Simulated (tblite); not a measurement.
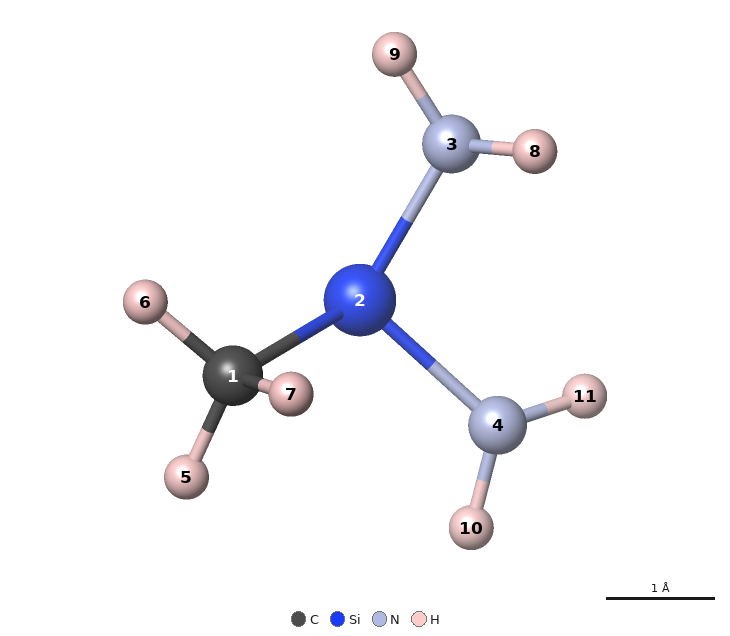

The atoms are numbered. Charge 0, doublet. The computed structure is the end point of a GFN2-xTB optimisation. A GFN2-xTB frequency run at this geometry shows a minimum.

**What is the geometry at C1?**

C1 has 4 neighbours (Si2 at 1.91, H5 at 1.09, H6 at 1.09, H7 at 1.09 Å); the arrangement is tetrahedral.

**What is the geometry at Si2?**

Si2 has 3 neighbours (C1 at 1.91, N3 at 1.73, N4 at 1.74 Å); the arrangement is trigonal pyramidal.

Time and hardware: the GFN2-xTB harmonic vibrations run behind this (11 atoms in its input) took 0.19 s on one thread of Arm Neoverse V1, with a peak memory of 0.18 GiB. The host was shared with other jobs.
